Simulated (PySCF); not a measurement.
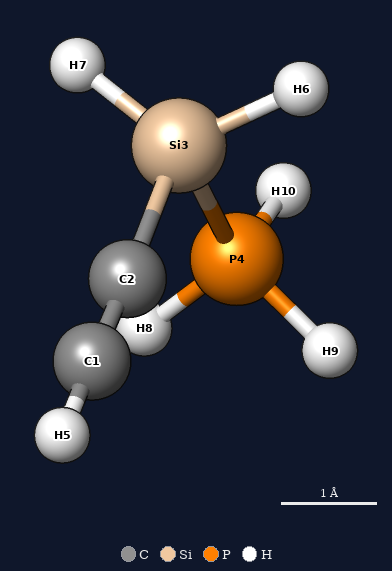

*The structure as given in the input (ball-and-stick view, seen at an oblique angle; atoms are numbered from 1 in the order of the input).*

Bond lengths as drawn: C–C 1.21 Å, C–H 1.05 Å, C–Si 1.84 Å, H–P 1.38 Å, H–Si 1.46 Å and P–Si 2.38 Å.

# Run report: C₂H₆PSi (charge +1), geometry relaxation (part 1 of 3)

The run: geometry relaxation of C₂H₆PSi, charge +1, SMILES C#C[SiH2][PH3+]. Method and program: HF/6-31G, RHF (PySCF 2.14.0).

The geometry comes from this level: GFN2-xTB symmetrised. Figures and captions count atoms from 1; the log counts them from 0 in places.

## Input file (job.py)
```python
import numpy
from pyscf import gto, scf, symm
from pyscf.hessian import thermo
from pyscf.geomopt.geometric_solver import kernel as optimise

system = gto.M(
    atom='''
C     -2.674985     2.056621    -3.797900
C     -1.006508     1.598325    -2.315901
Si     1.656986     1.055709    -0.160064
P     -0.077103    -2.236856     2.365801
H     -4.170231     2.431089    -5.061597
H      2.051579     3.002051     1.755533
H      3.829453    -0.244782    -1.255217
H     -0.749070    -4.462953     1.194530
H     -2.276309    -1.764159     3.677101
H      1.382276    -3.192320     4.301788
''',
    charge=1,
    basis='6-31g',
    spin=0,
    max_memory=1860,
    verbose=3,
    unit='bohr',
)

mf = scf.RHF(system)
mf.conv_tol = 1e-10
converged, mol_eq = optimise(mf, maxsteps=60, convergence_set='GAU_TIGHT')
print('converged:', converged)
print(mol_eq.tostring())

mf.reset(mol_eq)
system = mol_eq
mf.kernel()
if not mf.converged:
    mf = mf.newton().run(mf.mo_coeff, mf.mo_occ)
energy = mf.e_tot
print('Final energy', energy)
hess = mf.Hessian().kernel()
modes = thermo.harmonic_analysis(system, hess)
print('frequencies (1/cm)', numpy.round(modes['freq_wavenumber'], 1))
symm.geom.TOLERANCE = 1e-3  # for the symmetry number
th = thermo.thermo(mf, modes['freq_au'], 298.15, 101325)
thermo.dump_thermo(system, th)
```

Run on 1 thread of Arm Neoverse V1, 24 GiB of memory available, shared host.

Command:
```bash
OMP_NUM_THREADS=1 python job.py
```

## Log
```
#|     Arguments passed to driver run_optimizer():      |#
convergence_set           GAU_TIGHT
customengine              <pyscf.geomopt.geometric_solver.PySCFEngine object>
maxiter                   60
----------------------------------------------------------
Custom engine selected.
Bonds will be generated from interatomic distances less than 1.20 times sum of covalent radii
30 internal coordinates being used (instead of 30 Cartesians)
Internal coordinate system (atoms numbered from 1):
Distance 1-2
Distance 1-5
Distance 2-3
Distance 3-4
Distance 3-6
Distance 3-7
Distance 4-8
Distance 4-9
Distance 4-10
Angle 2-3-4
Angle 2-3-6
Angle 2-3-7
Angle 4-3-6
Angle 4-3-7
Angle 6-3-7
Angle 3-4-8
Angle 3-4-9
Angle 3-4-10
Angle 8-4-9
Angle 8-4-10
Angle 9-4-10
LinearAngleX 2-1-5
LinearAngleY 2-1-5
LinearAngleX 1-2-3
LinearAngleY 1-2-3
Dihedral 2-3-4-8
Dihedral 2-3-4-9
Dihedral 2-3-4-10
Dihedral 6-3-4-8
Dihedral 6-3-4-9
Dihedral 6-3-4-10
Dihedral 7-3-4-8
Dihedral 7-3-4-9
Dihedral 7-3-4-10
Translation-X 1-10
Translation-Y 1-10
Translation-Z 1-10
Rotation-A 1-10
Rotation-B 1-10
Rotation-C 1-10
<class 'geometric.internal.Distance'> : 9
<class 'geometric.internal.Angle'> : 12
<class 'geometric.internal.LinearAngle'> : 4
<class 'geometric.internal.Dihedral'> : 9
<class 'geometric.internal.TranslationX'> : 1
<class 'geometric.internal.TranslationY'> : 1
<class 'geometric.internal.TranslationZ'> : 1
<class 'geometric.internal.RotationA'> : 1
<class 'geometric.internal.RotationB'> : 1
<class 'geometric.internal.RotationC'> : 1
> ===== Optimization Info: ====
> Job type: Energy minimization
> Maximum number of optimization cycles: 60
> Initial / maximum trust radius (Angstrom): 0.100 / 0.300
> Convergence Criteria:
> Will converge when all 5 criteria are reached:
>  |Delta-E| < 1.00e-06
>  RMS-Grad  < 1.00e-05
>  Max-Grad  < 1.50e-05
>  RMS-Disp  < 4.00e-05
>  Max-Disp  < 6.00e-05
> === End Optimization Info ===

Geometry optimization cycle 1
Cartesian coordinates (Angstrom)
 Atom        New coordinates             dX        dY        dZ
   C  -1.415541   1.088317  -2.009762    0.000000  0.000000  0.000000
   C  -0.532621   0.845797  -1.225522    0.000000 -0.000000  0.000000
  Si   0.876839   0.558657  -0.084702    0.000000  0.000000  0.000000
   P  -0.040801  -1.183693   1.251928    0.000000  0.000000  0.000000
   H  -2.206791   1.286477  -2.678482    0.000000  0.000000  0.000000
   H   1.085649   1.588617   0.928988    0.000000  0.000000  0.000000
   H   2.026459  -0.129533  -0.664232    0.000000  0.000000  0.000000
   H  -0.396391  -2.361693   0.632118    0.000000  0.000000  0.000000
   H  -1.204571  -0.933553   1.945838    0.000000  0.000000  0.000000
   H   0.731469  -1.689303   2.276408    0.000000  0.000000  0.000000
converged SCF energy = -708.427517355316
--------------- RHF_Scanner gradients ---------------
         x                y                z
0 C    -0.0077920256     0.0040348700    -0.0100959237
1 C    -0.0001149237    -0.0042358869     0.0050634869
2 Si     0.0154535937     0.0011622690     0.0075625411
3 P     0.0019367963     0.0087923408    -0.0082552845
4 H     0.0011135654    -0.0010916164     0.0024445287
5 H    -0.0035157530    -0.0040036439    -0.0018450927
6 H    -0.0055328417    -0.0004152992     0.0014509470
7 H     0.0006186204     0.0079915562     0.0150443639
8 H     0.0117674919    -0.0119376568    -0.0031435277
9 H    -0.0139345236    -0.0002969327    -0.0082260389
----------------------------------------------
cycle 1: E = -708.427517355  dE = -708.428  norm(grad) = 0.0398189
Step    0 : Gradient = 1.259e-02/1.724e-02 (rms/max) Energy = -708.4275173553
Hessian Eigenvalues: 2.30000e-02 5.00000e-02 5.00000e-02 ... 2.50000e-01 3.92239e-01 1.02074e+00

Geometry optimization cycle 2
Cartesian coordinates (Angstrom)
 Atom        New coordinates             dX        dY        dZ
   C  -1.409676   1.099639  -2.015815    0.005865  0.011322 -0.006053
   C  -0.541411   0.844759  -1.227460   -0.008790 -0.001038 -0.001938
  Si   0.838024   0.534070  -0.080046   -0.038815 -0.024587  0.004657
   P  -0.051442  -1.229601   1.294558   -0.010641 -0.045908  0.042630
   H  -2.183208   1.318268  -2.704120    0.023583  0.031791 -0.025638
   H   1.080297   1.600034   0.907462   -0.005352  0.011417 -0.021526
   H   2.017246  -0.112329  -0.681616   -0.009214  0.017204 -0.017384
   H  -0.388889  -2.400346   0.587669    0.007501 -0.038653 -0.044449
   H  -1.238900  -0.893928   1.973671   -0.034329  0.039624  0.027833
   H   0.801660  -1.690475   2.318277    0.070191 -0.001172  0.041869
converged SCF energy = -708.432263199734
--------------- RHF_Scanner gradients ---------------
         x                y                z
0 C     0.0027767640     0.0001432410     0.0010380044
1 C    -0.0023347297    -0.0000678653    -0.0010228444
2 Si     0.0028628975    -0.0002878133     0.0019272188
3 P     0.0025360430     0.0078727284    -0.0068758481
4 H    -0.0007517127    -0.0002251887     0.0000251953
5 H    -0.0011616137     0.0008325651    -0.0002136394
6 H    -0.0005053914    -0.0003597130    -0.0013026028
7 H    -0.0013991630    -0.0036240631     0.0008707641
8 H    -0.0024602544    -0.0018076530     0.0025868699
9 H     0.0004371605    -0.0024762380     0.0029668821
----------------------------------------------
cycle 2: E = -708.4322632  dE = -0.00474584  norm(grad) = 0.0139558
Step    1 : Displace = 4.870e-02/8.174e-02 (rms/max) Trust = 1.000e-01 (=) Grad = 4.413e-03/1.076e-02 (rms/max) E (change) = -708.4322631997 (-4.746e-03) Quality = 1.085
Hessian Eigenvalues: 2.29997e-02 5.00000e-02 5.00000e-02 ... 2.80844e-01 3.92847e-01 1.02897e+00

Geometry optimization cycle 3
Cartesian coordinates (Angstrom)
 Atom        New coordinates             dX        dY        dZ
   C  -1.416160   1.097413  -2.016200   -0.006484 -0.002226 -0.000385
   C  -0.548498   0.840573  -1.226502   -0.007087 -0.004186  0.000959
  Si   0.826207   0.525294  -0.077077   -0.011817 -0.008776  0.002968
   P  -0.052199  -1.240038   1.304981   -0.000757 -0.010437  0.010423
   H  -2.181621   1.322813  -2.710583    0.001587  0.004546 -0.006463
   H   1.080958   1.584228   0.914976    0.000661 -0.015806  0.007514
   H   2.012801  -0.118826  -0.666627   -0.004445 -0.006497  0.014988
   H  -0.380682  -2.389256   0.569127    0.008207  0.011090 -0.018543
   H  -1.234932  -0.871982   1.964971    0.003968  0.021946 -0.008700
   H   0.817825  -1.680128   2.315515    0.016166  0.010348 -0.002762
converged SCF energy = -708.432677323337
--------------- RHF_Scanner gradients ---------------
         x                y                z
0 C     0.0003548840     0.0001581264    -0.0000696797
1 C    -0.0002357595    -0.0001578236     0.0001575232
2 Si     0.0008390535     0.0003371054     0.0000919250
3 P     0.0003914675     0.0012295051    -0.0010515594
4 H    -0.0001027586    -0.0000497190     0.0000288887
5 H    -0.0004889012     0.0002582842     0.0000817627
6 H    -0.0001893371    -0.0003176905    -0.0004364113
7 H    -0.0002698445    -0.0009999853    -0.0003737046
8 H    -0.0008937504     0.0000722744     0.0006197681
9 H     0.0005949463    -0.0005300771     0.0009514872
----------------------------------------------
cycle 3: E = -708.432677323  dE = -0.000414124  norm(grad) = 0.00290728
Step    2 : Displace = 1.643e-02/2.393e-02 (rms/max) Trust = 1.414e-01 (+) Grad = 9.194e-04/1.665e-03 (rms/max) E (change) = -708.4326773233 (-4.141e-04) Quality = 1.160
Hessian Eigenvalues: 2.29961e-02 5.00000e-02 5.00000e-02 ... 2.63158e-01 3.92746e-01 1.02906e+00

Geometry optimization cycle 4
Cartesian coordinates (Angstrom)
 Atom        New coordinates             dX        dY        dZ
   C  -1.417844   1.096193  -2.015855   -0.001684 -0.001220  0.000345
   C  -0.549694   0.839729  -1.226563   -0.001196 -0.000844 -0.000062
  Si   0.823870   0.523234  -0.076131   -0.002337 -0.002060  0.000946
   P  -0.052891  -1.241363   1.305853   -0.000692 -0.001324  0.000872
   H  -2.182325   1.322391  -2.711025   -0.000704 -0.000422 -0.000442
   H   1.084042   1.580605   0.915724    0.003084 -0.003623  0.000748
   H   2.013735  -0.117533  -0.661934    0.000935  0.001294  0.004693
   H  -0.380439  -2.386058   0.567172    0.000243  0.003198 -0.001955
   H  -1.233336  -0.869258   1.962570    0.001596  0.002725 -0.002401
   H   0.818580  -1.677850   2.312771    0.000755  0.002277 -0.002744
converged SCF energy = -708.43269721526
--------------- RHF_Scanner gradients ---------------
         x                y                z
0 C     0.0001704633     0.0000501916     0.0000085100
1 C    -0.0001761343    -0.0000524204     0.0000232271
2 Si     0.0003700772     0.0002012915    -0.0000173405
3 P    -0.0000870312    -0.0002607068     0.0002424619
4 H    -0.0000240030    -0.0000016857    -0.0000093537
5 H    -0.0001664948     0.0000357147    -0.0000229384
6 H    -0.0001244605    -0.0000749750    -0.0001238228
7 H     0.0000361796     0.0000219338    -0.0000627765
8 H    -0.0000046801     0.0000577326    -0.0000311523
9 H     0.0000060838     0.0000229237    -0.0000068149
----------------------------------------------
cycle 4: E = -708.432697215  dE = -1.98919e-05  norm(grad) = 0.000674807
Step    3 : Displace = 3.346e-03/4.978e-03 (rms/max) Trust = 2.000e-01 (+) Grad = 2.134e-04/4.216e-04 (rms/max) E (change) = -708.4326972153 (-1.989e-05) Quality = 1.090
Hessian Eigenvalues: 2.29281e-02 4.99999e-02 5.00000e-02 ... 2.78784e-01 3.92672e-01 1.02849e+00

Geometry optimization cycle 5
Cartesian coordinates (Angstrom)
 Atom        New coordinates             dX        dY        dZ
   C  -1.418358   1.095451  -2.015511   -0.000514 -0.000742  0.000344
   C  -0.549446   0.839721  -1.226736    0.000248 -0.000008 -0.000173
  Si   0.823813   0.523121  -0.076013   -0.000058 -0.000113  0.000119
   P  -0.053206  -1.240711   1.304903   -0.000315  0.000651 -0.000949
   H  -2.183258   1.321150  -2.710328   -0.000934 -0.001241  0.000697
   H   1.085543   1.579764   0.916281    0.001501 -0.000840  0.000556
   H   2.014928  -0.116900  -0.660205    0.001192  0.000633  0.001730
   H  -0.381289  -2.385357   0.566643   -0.000851  0.000701 -0.000529
   H  -1.233321  -0.868740   1.962010    0.000014  0.000518 -0.000560
   H   0.818296  -1.677409   2.311535   -0.000284  0.000441 -0.001236
converged SCF energy = -708.432698771345
--------------- RHF_Scanner gradients ---------------
         x                y                z
0 C     0.0000160529     0.0000595850    -0.0000803718
1 C    -0.0000699117    -0.0000769922     0.0000911041
2 Si     0.0001641546     0.0000992039    -0.0000180912
3 P    -0.0000529893    -0.0001635209     0.0001509646
4 H     0.0000055403    -0.0000029882     0.0000079468
5 H    -0.0000532204    -0.0000010188    -0.0000053454
6 H    -0.0000534440    -0.0000319392    -0.0000393583
7 H     0.0000353273     0.0000639354    -0.0000042423
8 H     0.0000446391     0.0000152351    -0.0000541604
9 H    -0.0000361488     0.0000384998    -0.0000484460
----------------------------------------------
cycle 5: E = -708.432698771  dE = -1.55608e-06  norm(grad) = 0.000377987
Step    4 : Displace = 1.317e-03/2.207e-03 (rms/max) Trust = 2.828e-01 (+) Grad = 1.195e-04/2.288e-04 (rms/max) E (change) = -708.4326987713 (-1.556e-06) Quality = 1.383
Hessian Eigenvalues: 2.15337e-02 4.87136e-02 5.00000e-02 ... 2.82689e-01 3.93411e-01 1.03902e+00

Geometry optimization cycle 6
Cartesian coordinates (Angstrom)
 Atom        New coordinates             dX        dY        dZ
   C  -1.418540   1.094946  -2.015319   -0.000182 -0.000505  0.000191
   C  -0.548895   0.840009  -1.227130    0.000551  0.000288 -0.000394
  Si   0.823839   0.523148  -0.075962    0.000026  0.000027  0.000051
   P  -0.053526  -1.240249   1.304166   -0.000320  0.000462 -0.000737
   H  -2.184009   1.320029  -2.709728   -0.000751 -0.001121  0.000600
   H   1.086447   1.579452   0.916534    0.000904 -0.000312  0.000253
   H   2.015908  -0.116191  -0.659072    0.000981  0.000708  0.001133
   H  -0.382357  -2.385098   0.566385   -0.001068  0.000260 -0.000258
   H  -1.233340  -0.868498   1.962134   -0.000019  0.000241  0.000124
   H   0.818173  -1.677457   2.310571   -0.000123 -0.000048 -0.000964
converged SCF energy = -708.432699254631
--------------- RHF_Scanner gradients ---------------
         x                y                z
0 C     0.0000284571     0.0000279372    -0.0000281758
1 C    -0.0000523823    -0.0000431959     0.0000453232
2 Si    -0.0000025592     0.0000043135    -0.0000054932
3 P     0.0000020964    -0.0000038411     0.0000061372
4 H    -0.0000017759    -0.0000022039     0.0000028177
5 H     0.0000226981    -0.0000084481    -0.0000030873
6 H    -0.0000002226     0.0000068970     0.0000016718
7 H     0.0000126989     0.0000149362     0.0000096123
8 H     0.0000107951    -0.0000076849    -0.0000201487
9 H    -0.0000198055     0.0000112901    -0.0000086571
----------------------------------------------
cycle 6: E = -708.432699255  dE = -4.83286e-07  norm(grad) = 0.000107125
Step    5 : Displace = 9.965e-04/1.675e-03 (rms/max) Trust = 3.000e-01 (+) Grad = 3.388e-05/8.163e-05 (rms/max) E (change) = -708.4326992546 (-4.833e-07) Quality = 1.141
Hessian Eigenvalues: 1.83405e-02 4.99963e-02 5.00000e-02 ... 2.73774e-01 3.93329e-01 1.03891e+00

Geometry optimization cycle 7
Cartesian coordinates (Angstrom)
 Atom        New coordinates             dX        dY        dZ
   C  -1.418525   1.094799  -2.015340    0.000015 -0.000148 -0.000021
   C  -0.548568   0.840219  -1.227379    0.000327  0.000210 -0.000249
  Si   0.823900   0.523241  -0.075950    0.000061  0.000094  0.000012
   P  -0.053628  -1.240174   1.304019   -0.000102  0.000076 -0.000147
   H  -2.184212   1.319612  -2.709596   -0.000202 -0.000416  0.000131
   H   1.086381   1.579470   0.916687   -0.000066  0.000018  0.000153
   H   2.016150  -0.116067  -0.658767    0.000241  0.000125  0.000305
   H  -0.382906  -2.384967   0.566266   -0.000549  0.000130 -0.000119
   H  -1.233199  -0.868349   1.962482    0.000141  0.000149  0.000348
   H   0.818308  -1.677694   2.310158    0.000135 -0.000237 -0.000413
converged SCF energy = -708.432699338315
--------------- RHF_Scanner gradients ---------------
         x                y                z
0 C     0.0000140218     0.0000181342    -0.0000208593
1 C    -0.0000259722    -0.0000242049     0.0000327416
2 Si    -0.0000274607    -0.0000094916    -0.0000037390
3 P     0.0000132732     0.0000257747    -0.0000207589
4 H    -0.0000019120    -0.0000025038     0.0000027991
5 H     0.0000270233    -0.0000050217     0.0000011493
6 H     0.0000075860     0.0000066458     0.0000026353
7 H     0.0000065191    -0.0000056220     0.0000039279
8 H    -0.0000064032    -0.0000060761    -0.0000064328
9 H    -0.0000066753     0.0000023653     0.0000085369
----------------------------------------------
cycle 7: E = -708.432699338  dE = -8.36836e-08  norm(grad) = 8.14721e-05
Step    6 : Displace = 3.810e-04/5.685e-04 (rms/max) Trust = 3.000e-01 (=) Grad = 2.576e-05/4.830e-05 (rms/max) E (change) = -708.4326993383 (-8.368e-08) Quality = 1.595
Hessian Eigenvalues: 8.29577e-03 4.99990e-02 5.00000e-02 ... 2.97773e-01 3.93330e-01 1.03898e+00

Geometry optimization cycle 8
Cartesian coordinates (Angstrom)
 Atom        New coordinates             dX        dY        dZ
   C  -1.418421   1.094485  -2.015437    0.000104 -0.000314 -0.000096
   C  -0.547934   0.840585  -1.227852    0.000634  0.000366 -0.000472
  Si   0.824036   0.523481  -0.075888    0.000136  0.000240  0.000062
   P  -0.053806  -1.240108   1.303860   -0.000178  0.000066 -0.000159
   H  -2.184442   1.318820  -2.709483   -0.000230 -0.000793  0.000114
   H   1.085935   1.579622   0.917005   -0.000447  0.000152  0.000318
   H   2.016495  -0.115868  -0.658241    0.000345  0.000199  0.000525
   H  -0.384173  -2.384545   0.565975   -0.001267  0.000423 -0.000291
   H  -1.232710  -0.867983   1.963428    0.000490  0.000367  0.000946
   H   0.818721  -1.678400   2.309212    0.000413 -0.000706 -0.000946
converged SCF energy = -708.432699442607
```

Time and hardware: the PySCF run behind this (10 atoms in its input) took 1.9 min of wall time on one thread of Arm Neoverse V1. The machine was shared with other jobs, which can slow a run.
